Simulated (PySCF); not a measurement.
# C₇H₈: runs on many settings

Aim: see how C₇H₈ (`C=C(C)C1=CC1=C`) answers to the choice of functional, basis, grid and SCF options.

The runs use PySCF 2.14.0, with density-fitted response routines of our own; the level of theory stands in each step. All values are computed, except where a source is named. Atoms are numbered from 0 throughout.

**1. Starting geometry**

15 atoms, charge 0, multiplicity 1; geometry from: GFN2-xTB.

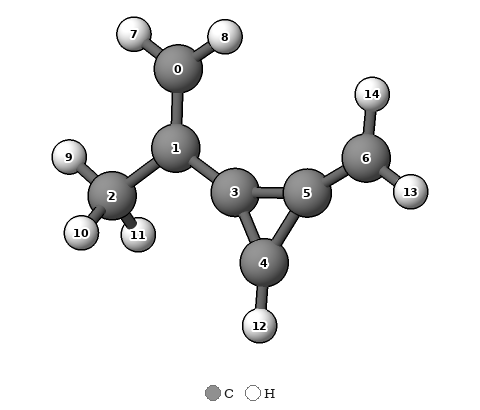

As it starts; carbon grey, hydrogen white, atoms numbered.

**2. Nuclear shieldings: PBE0/pcSseg-1**

What the job is given:

```
{"job": {"kind": "nmr", "xc": "PBE0", "basis": "pcSseg-1"}, "charge": 0, "multiplicity": 1}
C     -1.304686     1.392773     0.101167
C     -0.994247     0.102215    -0.049719
C     -2.019851    -0.975489    -0.249687
C      0.366462    -0.322534    -0.021989
C      1.261202    -1.313720    -0.081873
C      1.774673     0.020262     0.104595
C      2.759675     0.871836     0.264874
H     -2.325442     1.734727     0.089516
H     -0.541219     2.137961     0.241502
H     -3.023765    -0.560158    -0.241163
H     -1.937643    -1.721742     0.539493
H     -1.853244    -1.478717    -1.201323
H      1.467440    -2.351756    -0.187812
H      3.785463     0.545009     0.291182
H      2.580768     1.927321     0.379325
```

Level: GIAO PBE0/pcSseg-1 NMR shielding, non-relativistic, gas phase.

Started as:

```sh
$ OMP_NUM_THREADS=1 python probes_run.py task.json out
```

The driver reads the jobs from task.json and runs them one after another.

Log:

```text
coarse grid: 12568 points
cycle   1  E = -270.9638419371  dE =  1.141e+00  |g| = 4.347e-01  |ddm| = 3.750e+00
cycle   2  E = -270.9479081022  dE =  1.593e-02  |g| = 5.074e-01  |ddm| = 9.437e-01
cycle   3  E = -271.0146276775  dE = -6.672e-02  |g| = 1.072e-01  |ddm| = 5.623e-01
cycle   4  E = -271.0176185088  dE = -2.991e-03  |g| = 3.139e-02  |ddm| = 1.627e-01
cycle   5  E = -271.0178534540  dE = -2.349e-04  |g| = 1.315e-02  |ddm| = 4.007e-02
cycle   6  E = -271.0178973178  dE = -4.386e-05  |g| = 1.902e-03  |ddm| = 1.242e-02
cycle   7  E = -271.0178981506  dE = -8.328e-07  |g| = 8.475e-04  |ddm| = 2.426e-03
final grid: 121432 points
cycle   8  E = -271.0611127937  dE = -3.320e-05  |g| = 7.257e-03  |ddm| = 5.228e-02
cycle   9  E = -271.0611110124  dE =  1.781e-06  |g| = 7.735e-03  |ddm| = 1.619e-02
cycle  10  E = -271.0611267242  dE = -1.571e-05  |g| = 1.691e-03  |ddm| = 8.985e-03
cycle  11  E = -271.0611274202  dE = -6.960e-07  |g| = 2.143e-04  |ddm| = 1.685e-03
cycle  12  E = -271.0611274287  dE = -8.525e-09  |g| = 1.062e-04  |ddm| = 2.948e-04
cycle  13  E = -271.0611274313  dE = -2.545e-09  |g| = 2.310e-05  |ddm| = 1.083e-04
cycle  14  E = -271.0611274314  dE = -1.100e-10  |g| = 8.503e-06  |ddm| = 3.347e-05
converged SCF energy = -271.0611274314

GIAO shielding tensors (ppm)
atom      isotropic    diamagn.    paramagn.     s11        s22        s33       span
  0 C       51.403     254.447    -203.044    -53.013     58.044    149.177    202.190
  1 C       49.822     260.844    -211.021    -67.215     51.810    164.872    232.087
  2 C      163.655     245.353     -81.698    149.238    154.700    187.028     37.790
  3 C       39.257     248.006    -208.749    -74.151     20.239    171.684    245.836
  4 C       53.599     255.873    -202.274    -40.408     12.363    188.842    229.250
  5 C       61.524     259.251    -197.728    -58.174     36.901    205.844    264.018
  6 C      120.892     258.920    -138.028     51.963    132.404    178.308    126.345
  7 H       25.632      30.609      -4.978     22.811     24.802     29.282      6.471
  8 H       25.810      32.895      -7.085     23.401     24.179     29.851      6.451
  9 H       29.705      28.793       0.911     25.578     28.643     34.893      9.316
 10 H       29.439      28.606       0.833     25.659     28.020     34.639      8.980
 11 H       29.442      28.554       0.887     25.726     27.919     34.680      8.955
 12 H       23.918      34.368     -10.450     22.186     24.640     24.929      2.742
 13 H       27.633      28.285      -0.652     24.467     26.854     31.577      7.109
 14 H       27.668      33.331      -5.663     24.295     27.095     31.615      7.320
```

Run time: 14 s. Hardware: 1 thread of Arm Neoverse V2, shared host; peak memory 0.73 GiB.

The references, computed at this level on geometries of the same kind, shield at (ppm): ¹H TMS 31.72, ¹³C TMS 186.9. Their shielding less the atom's gives the shift. The references are single molecules in the gas phase. Atoms listed in one row are averaged.

| atoms | environment | σ (ppm) | δ (ppm) | δ scaled to CDCl3 |
| --- | --- | --- | --- | --- |
| C3 | fully substituted alkene carbon | 39.3 | 147.7 | 142.2 |
| C1 | fully substituted alkene carbon | 49.8 | 137.1 | 131.9 |
| C0 | terminal =CH2 carbon | 51.4 | 135.5 | 130.4 |
| C4 | alkene CH | 53.6 | 133.3 | 128.2 |
| C5 | fully substituted alkene carbon | 61.5 | 125.4 | 120.5 |
| C6 | terminal =CH2 carbon | 120.9 | 66.0 | 62.5 |
| C2 | allylic methyl carbon | 163.7 | 23.3 | 20.8 |
| H12 | hydrogen on an alkene CH | 23.92 | 7.80 | 7.46 |
| H7 | hydrogen on a terminal =CH2 carbon | 25.63 | 6.09 | 5.84 |
| H8 | hydrogen on a terminal =CH2 carbon | 25.81 | 5.91 | 5.67 |
| H13 | hydrogen on a terminal =CH2 carbon | 27.63 | 4.08 | 3.96 |
| H14 | hydrogen on a terminal =CH2 carbon | 27.67 | 4.05 | 3.92 |
| H9, H10, H11 | hydrogen on an allylic methyl carbon | 29.53 | 2.19 | 2.17 |

The scaled column applies a straight-line fit of computed shieldings to shifts measured in CDCl3 (root-mean-square error 0.16 ppm for H, 1.9 ppm for C).

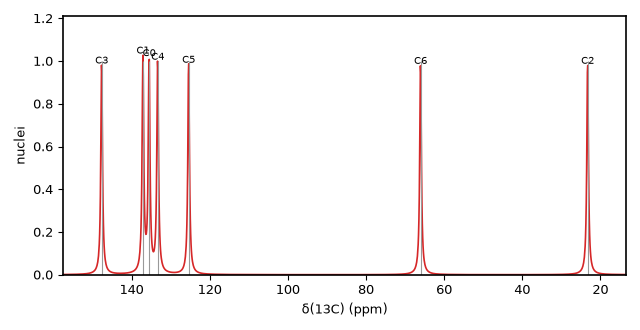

¹³C lines at the computed shifts, without couplings. Lines are broadened to a width of 0.50 ppm (Lorentzian).

The run also stored atomic charges by several schemes (e):

| atoms | Mulliken | IAO | Hirshfeld | ESP fit |
| --- | --- | --- | --- | --- |
| C0 | -0.02 | -0.29 | -0.08 | -0.59 |
| C1 | -0.49 | 0.00 | 0.01 | 0.42 |
| C2 | -0.13 | -0.42 | -0.11 | -0.60 |
| C3 | 0.16 | 0.03 | 0.02 | -0.15 |
| C4 | -0.12 | -0.15 | -0.03 | -0.16 |
| C5 | -0.14 | 0.03 | -0.02 | 0.25 |
| C6 | -0.17 | -0.45 | -0.18 | -0.80 |

Hirshfeld charges:

C0 -0.08; C1 0.01; C2 -0.11; C3 0.02; C4 -0.03; C5 -0.02; C6 -0.18; H7 0.05; H8 0.05; H9 0.05; H10 0.05; H11 0.05; H12 0.08; H13 0.03; H14 0.03

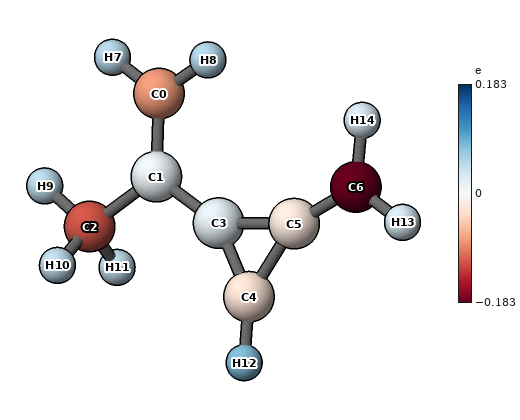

Hirshfeld charges, as colours on the atoms.

Mayer bond orders: C0–C1 1.93, C1–C2 1.06, C1–C3 1.03, C3–C4 1.49, C4–C5 0.95, C5–C6 2.02, C5–C3 0.86.

Ring of atoms C3, C4, C5: NICS(0) -23.7, NICS(1) -8.2, NICS(1)zz -12.3 ppm (means of both faces).

In rings of three or four atoms NICS is ruled by the nearby σ bonds, so it says little on aromaticity.

**3. TDDFT and polarisability: PBE0/def2-SVPD**

Settings changed since step 2:

```diff
@@ -1,2 +1,2 @@
-{"job": {"kind": "nmr", "xc": "PBE0", "basis": "pcSseg-1"}, "charge": 0, "multiplicity": 1}
+{"job": {"kind": "uv", "xc": "PBE0", "basis": "def2-SVPD", "nstates": 6, "ntriplets": 2}, "charge": 0, "multiplicity": 1}
 C     -1.304686     1.392773     0.101167
```

With the program's defaults for keys left out, this is: TDDFT PBE0/def2-SVPD, vertical, gas phase, core orbitals frozen in the response.

Log:

```text
coarse grid: 12568 points
cycle   1  E = -270.8195156877  dE =  1.073e+00  |g| = 4.181e-01  |ddm| = 9.235e+00
cycle   2  E = -270.8014413445  dE =  1.807e-02  |g| = 4.982e-01  |ddm| = 2.000e+00
cycle   3  E = -270.8679600364  dE = -6.652e-02  |g| = 1.025e-01  |ddm| = 1.015e+00
cycle   4  E = -270.8707115580  dE = -2.752e-03  |g| = 3.303e-02  |ddm| = 2.778e-01
cycle   5  E = -270.8709838598  dE = -2.723e-04  |g| = 1.330e-02  |ddm| = 7.913e-02
cycle   6  E = -270.8710300228  dE = -4.616e-05  |g| = 1.710e-03  |ddm| = 2.427e-02
cycle   7  E = -270.8710307152  dE = -6.924e-07  |g| = 7.960e-04  |ddm| = 4.108e-03
final grid: 121432 points
cycle   8  E = -270.9137068796  dE = -3.431e-05  |g| = 6.881e-03  |ddm| = 1.739e-01
cycle   9  E = -270.9137053721  dE =  1.507e-06  |g| = 7.316e-03  |ddm| = 3.974e-02
cycle  10  E = -270.9137199934  dE = -1.462e-05  |g| = 1.564e-03  |ddm| = 1.850e-02
cycle  11  E = -270.9137206005  dE = -6.071e-07  |g| = 2.028e-04  |ddm| = 2.990e-03
cycle  12  E = -270.9137206083  dE = -7.780e-09  |g| = 1.027e-04  |ddm| = 6.525e-04
cycle  13  E = -270.9137206107  dE = -2.457e-09  |g| = 2.202e-05  |ddm| = 2.497e-04
cycle  14  E = -270.9137206108  dE = -1.048e-10  |g| = 8.379e-06  |ddm| = 7.475e-05
converged SCF energy = -270.9137206108

Static polarisability (au): isotropic 87.922, principal 53.169 95.207 115.392

Singlet excitations
state   eV       nm        f      main configurations
  1   3.6131    343.2   0.09827   H->L 0.96
  2   5.3311    232.6   0.00012   H-2->L 0.98
  3   5.5713    222.5   0.00518   H->L+1 0.91
  4   6.0687    204.3   0.32132   H-1->L 0.91
  5   6.1609    201.2   0.14911   H->L+2 0.92
  6   6.2232    199.2   0.02556   H->L+3 0.79, H->L+4 0.12

Triplet excitations (Tamm-Dancoff, eV): 2.4748 4.1127
```

Run time: 21 s. Hardware: 1 thread of Arm Neoverse V2, shared host; peak memory 0.84 GiB.

Frontier orbitals and where they lie:

| orbital | eV | atoms |
| --- | --- | --- |
| HOMO−3 | -10.14 | C4 30 %, C3 25 %, C5 12 % |
| HOMO−2 | -8.34 | C5 26 %, C3 17 %, C4 15 % |
| HOMO−1 | -8.06 | C1 30 %, C0 29 %, C2 8 % |
| HOMO | -5.87 | C6 36 %, C5 22 %, C4 13 % |
| LUMO | -1.46 | C0 26 %, C4 22 %, C3 18 % |
| LUMO+1 | 0.68 | C2 22 %, C0 13 %, C4 10 % |
| LUMO+2 | 1.15 | C4 19 %, C5 18 %, C6 14 % |

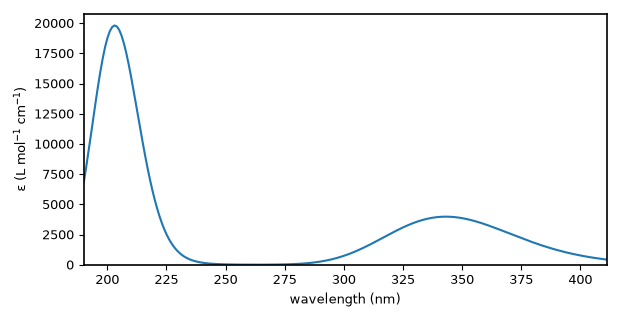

Absorption spectrum: each of the 6 states is a Gaussian band of 0.4 eV half-width at 1/e. Beyond the last state computed it falls off for lack of states.

Further results of this job:

| property | computed |
| --- | --- |
| dipole moment (D) | 2.38 |
| polarisability (Å³) | 13.03 |
| HOMO–LUMO gap (eV) | 4.41 |
| −ε(HOMO) (eV) | 5.87 |

**4. Indirect couplings: B97-2/6-31G-J**

Settings changed since step 3:

```diff
@@ -1,2 +1,2 @@
-{"job": {"kind": "uv", "xc": "PBE0", "basis": "def2-SVPD", "nstates": 6, "ntriplets": 2}, "charge": 0, "multiplicity": 1}
+{"job": {"kind": "j", "xc": "B97-2", "basis": "6-31G-J"}, "charge": 0, "multiplicity": 1}
 C     -1.304686     1.392773     0.101167
```

Method: B97-2/6-31G-J indirect spin-spin coupling, non-relativistic, gas phase.

Log:

```text
coarse grid: 12568 points
cycle   1  E = -271.3193546711  dE =  1.133e+00  |g| = 4.314e-01  |ddm| = 3.836e+00
cycle   2  E = -271.2898230697  dE =  2.953e-02  |g| = 5.399e-01  |ddm| = 1.218e+00
cycle   3  E = -271.3669416257  dE = -7.712e-02  |g| = 1.199e-01  |ddm| = 7.792e-01
cycle   4  E = -271.3709635920  dE = -4.022e-03  |g| = 3.503e-02  |ddm| = 2.255e-01
cycle   5  E = -271.3712439255  dE = -2.803e-04  |g| = 1.644e-02  |ddm| = 4.971e-02
cycle   6  E = -271.3713163760  dE = -7.245e-05  |g| = 2.918e-03  |ddm| = 2.060e-02
cycle   7  E = -271.3713184877  dE = -2.112e-06  |g| = 8.867e-04  |ddm| = 3.942e-03
final grid: 121432 points
cycle   8  E = -271.3049545003  dE = -1.597e-04  |g| = 4.389e-03  |ddm| = 4.501e-02
cycle   9  E = -271.3049530090  dE =  1.491e-06  |g| = 3.881e-03  |ddm| = 8.076e-03
cycle  10  E = -271.3049561379  dE = -3.129e-06  |g| = 1.929e-03  |ddm| = 7.052e-03
cycle  11  E = -271.3049570327  dE = -8.947e-07  |g| = 6.055e-04  |ddm| = 2.781e-03
cycle  12  E = -271.3049571246  dE = -9.196e-08  |g| = 9.308e-05  |ddm| = 6.970e-04
cycle  13  E = -271.3049571267  dE = -2.077e-09  |g| = 2.630e-05  |ddm| = 1.123e-04
cycle  14  E = -271.3049571269  dE = -1.706e-10  |g| = 9.868e-06  |ddm| = 4.290e-05
converged SCF energy = -271.3049571269

Indirect spin-spin couplings (Hz)
  i      j    bonds     total        FC       PSO       DSO        SD
  0 C    1 C    1     75.806    84.824    -9.224     0.205         -
  0 C    2 C    2      2.664     3.016    -0.304    -0.049         -
  0 C    3 C    2      1.415     1.110     0.307    -0.002         -
  0 C    4 C    3      9.380     8.771     0.702    -0.093         -
  0 C    5 C    3      0.998     1.086    -0.079    -0.009         -
  0 C    6 C    4      0.766     0.772     0.013    -0.018         -
  0 C    7 H    1    156.332   155.462     0.147     0.723         -
  0 C    8 H    1    158.066   157.238     0.085     0.743         -
  0 C    9 H    3      5.715     6.022    -0.324     0.017         -
  0 C   10 H    3      6.909     7.225     0.078    -0.394         -
  0 C   11 H    3      6.833     7.147     0.074    -0.388         -
  0 C   12 H    4     -1.457    -1.297     0.199    -0.359         -
  0 C   13 H    5     -0.500    -0.339     0.064    -0.226         -
  0 C   14 H    5     -0.569    -0.560    -0.081     0.073         -
  1 C    2 C    1     41.407    42.085    -0.903     0.225         -
  1 C    3 C    1     73.341    75.812    -2.777     0.307         -
  1 C    4 C    2     -5.424    -5.296    -0.065    -0.063         -
  1 C    5 C    2     -0.593    -0.283    -0.277    -0.033         -
  1 C    6 C    3     -1.414    -1.387     0.019    -0.047         -
  1 C    7 H    2     -1.682     0.286    -1.584    -0.384         -
  1 C    8 H    2     -3.247    -1.236    -1.645    -0.365         -
  1 C    9 H    2     -4.190    -3.897    -0.203    -0.090         -
  1 C   10 H    2     -8.233    -8.240     0.051    -0.045         -
  1 C   11 H    2     -8.321    -8.334     0.058    -0.044         -
  1 C   12 H    3      1.731     1.971     0.052    -0.292         -
  1 C   13 H    4      1.153     1.367     0.065    -0.279         -
  1 C   14 H    4      1.952     2.088    -0.073    -0.063         -
  2 C    3 C    2      5.063     5.076    -0.036     0.023         -
  2 C    4 C    3      2.732     2.783    -0.039    -0.012         -
  2 C    5 C    3      3.423     3.503    -0.017    -0.062         -
  2 C    6 C    4      0.308     0.327     0.039    -0.058         -
  2 C    7 H    3      6.603     6.697    -0.061    -0.033         -
  2 C    8 H    3     10.426    10.791     0.132    -0.496         -
  2 C    9 H    1    125.291   123.348     1.193     0.750         -
  2 C   10 H    1    124.605   122.648     1.195     0.761         -
  2 C   11 H    1    124.563   122.606     1.196     0.760         -
  2 C   13 H    5      0.608     0.733     0.097    -0.221         -
  3 C    4 C    1     37.701    44.925    -7.448     0.225         -
  3 C    5 C    1     17.933    19.587    -1.908     0.254         -
  3 C    6 C    2     -2.826    -1.454    -1.287    -0.086         -
  3 C    7 H    3     14.966    15.257     0.133    -0.424         -
  3 C    8 H    3      9.700     9.622    -0.086     0.165         -
  3 C    9 H    3     10.775    10.999     0.153    -0.377         -
  3 C   10 H    3      3.509     3.544    -0.144     0.108         -
  3 C   11 H    3      3.410     3.446    -0.135     0.099         -
  3 C   12 H    2     -3.369    -2.107    -0.552    -0.710         -
  3 C   13 H    3     11.428    12.158    -0.284    -0.446         -
  3 C   14 H    3      4.999     5.364    -0.216    -0.150         -
  4 C    5 C    1     20.795    22.953    -2.371     0.213         -
  4 C    6 C    2     -3.841    -2.668    -1.064    -0.108         -
  4 C    7 H    4     -0.620    -0.429     0.186    -0.377         -
  4 C    8 H    4     -2.190    -2.160     0.252    -0.283         -
  4 C    9 H    4      0.165     0.360     0.128    -0.322         -
  4 C   10 H    4     -1.360    -1.290    -0.141     0.071         -
  4 C   11 H    4     -1.421    -1.349    -0.130     0.058         -
  4 C   12 H    1    221.623   221.604    -0.829     0.849         -
  4 C   13 H    3      6.859     7.250    -0.176    -0.216         -
  4 C   14 H    3     13.399    14.122    -0.216    -0.507         -
  5 C    6 C    1    108.596   115.392    -7.000     0.204         -
  5 C    7 H    4      0.287     0.500     0.065    -0.278         -
  5 C    8 H    4      0.463     0.440    -0.180     0.204         -
  5 C    9 H    4      1.664     1.876     0.091    -0.303         -
  5 C   12 H    2      0.539     1.088     0.061    -0.610         -
  5 C   13 H    2     -0.200     1.415    -1.204    -0.411         -
  5 C   14 H    2     -0.180     1.418    -1.197    -0.401         -
  6 C    7 H    5     -0.571    -0.413     0.063    -0.220         -
  6 C    8 H    5     -0.364    -0.384    -0.113     0.133         -
  6 C    9 H    5     -0.179    -0.034     0.088    -0.232         -
  6 C   10 H    5     -0.265    -0.140     0.077    -0.202         -
  6 C   11 H    5     -0.267    -0.142     0.076    -0.200         -
  6 C   12 H    3     -1.556    -1.003    -0.139    -0.414         -
  6 C   13 H    1    159.887   158.071     1.085     0.731         -
  6 C   14 H    1    159.256   157.401     1.112     0.743         -
  7 H    8 H    2     -2.036    -0.174     1.409    -3.271         -
  7 H    9 H    4      0.325    -0.423    -0.719     1.467         -
  7 H   10 H    4     -3.529    -2.761     0.426    -1.194         -
  7 H   11 H    4     -3.596    -2.841     0.416    -1.171         -
  7 H   12 H    5      0.451     1.248     0.461    -1.259         -
  7 H   13 H    6     -0.432     0.224     0.371    -1.027         -
  8 H    9 H    4     -1.030     0.097     0.532    -1.659         -
  8 H   10 H    4     -3.393    -2.317     0.612    -1.688         -
  8 H   11 H    4     -3.522    -2.449     0.609    -1.682         -
  8 H   12 H    5      0.422     1.240     0.467    -1.285         -
  8 H   14 H    6      1.279     0.426    -0.639     1.492         -
  9 H   10 H    2    -14.160   -12.733     1.055    -2.482         -
  9 H   11 H    2    -14.275   -12.856     1.059    -2.478         -
  9 H   12 H    5     -0.531     0.120     0.457    -1.108         -
  9 H   13 H    6     -0.292     0.252     0.358    -0.902         -
  9 H   14 H    6     -0.276     0.133     0.271    -0.679         -
 10 H   11 H    2    -18.342   -17.220     1.198    -2.320         -
 10 H   12 H    5      0.764     0.666    -0.134     0.232         -
 10 H   13 H    6     -0.405     0.048     0.269    -0.722         -
 10 H   14 H    6     -0.331     0.110     0.260    -0.701         -
 11 H   12 H    5      0.748     0.682    -0.109     0.175         -
 11 H   13 H    6     -0.408     0.046     0.270    -0.724         -
 11 H   14 H    6     -0.326     0.110     0.256    -0.692         -
 12 H   13 H    4      2.123     2.686     0.185    -0.748         -
 13 H   14 H    2     -4.122    -2.495     1.780    -3.408         -
```

It took 11 s on 1 thread of Arm Neoverse V2, shared host; peak memory 0.67 GiB.

Couplings of 1 Hz or more, nine at most for each number of bonds, with means over like pairs (isotopes 13C, 1H):

| pair | bonds | J (Hz) | Fermi contact (Hz) | dihedral (°) |
| --- | --- | --- | --- | --- |
| C4–H12 | 1 | 221.6 | 221.6 | – |
| C6–H13 | 1 | 159.9 | 158.1 | – |
| C6–H14 | 1 | 159.3 | 157.4 | – |
| C0–H8 | 1 | 158.1 | 157.2 | – |
| C0–H7 | 1 | 156.3 | 155.5 | – |
| C2–H9 | 1 | 124.8 | 122.9 | – |
| C5–C6 | 1 | 108.6 | 115.4 | – |
| C0–C1 | 1 | 75.8 | 84.8 | – |
| C1–C3 | 1 | 73.3 | 75.8 | – |
| H9–H10 | 2 | -15.6 | -14.3 | – |
| C1–H9 | 2 | -6.9 | -6.8 | – |
| C1–C4 | 2 | -5.4 | -5.3 | – |
| C2–C3 | 2 | 5.1 | 5.1 | – |
| H13–H14 | 2 | -4.1 | -2.5 | – |
| C4–C6 | 2 | -3.8 | -2.7 | – |
| C3–H12 | 2 | -3.4 | -2.1 | – |
| C1–H8 | 2 | -3.2 | -1.2 | – |
| C3–C6 | 2 | -2.8 | -1.5 | – |
| C3–H7 | 3 | 15.0 | 15.3 | -180 |
| C4–H14 | 3 | 13.4 | 14.1 | -180 |
| C3–H13 | 3 | 11.4 | 12.2 | 180 |
| C2–H8 | 3 | 10.4 | 10.8 | -180 |
| C3–H8 | 3 | 9.7 | 9.6 | 0 |
| C0–C4 | 3 | 9.4 | 8.8 | 179 |
| C4–H13 | 3 | 6.9 | 7.2 | 0 |
| C2–H7 | 3 | 6.6 | 6.7 | 0 |
| C0–H9 | 3 | 6.5 | 6.8 | – |
| H8–H9 | 4 | -2.6 | -1.6 | – |
| H7–H9 | 4 | -2.3 | -2.0 | – |
| C4–H8 | 4 | -2.2 | -2.2 | – |
| H12–H13 | 4 | 2.1 | 2.7 | – |
| C1–H14 | 4 | 2.0 | 2.1 | – |
| C0–H12 | 4 | -1.5 | -1.3 | – |
| C1–H13 | 4 | 1.2 | 1.4 | – |

The spin-dipole term was not solved, so all couplings lack that part.

Shifts (PBE0/pcSseg-1, unscaled) and these couplings together give the proton spectrum at 300 MHz below.

¹H NMR δ 7.80 (d, J = 2.1 Hz, 1H), 6.09 (quint, J = 2.2 Hz, 1H), 5.91 (quint of d, J = 2.5, 1.3 Hz, 1H), 4.08 (m, 1H), 4.05 (m, 1H), 2.19 (t, J = 2.5 Hz, 3H).

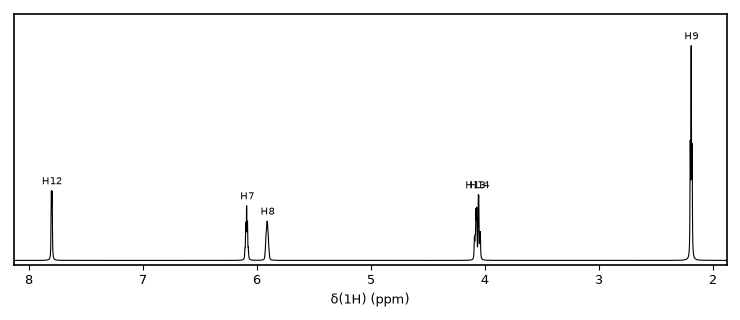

Simulated proton spectrum at 300 MHz, by exact diagonalisation of each spin system; lines 1.2 Hz wide, exchangeable protons uncoupled.

(Continued in part 2 of 2.)
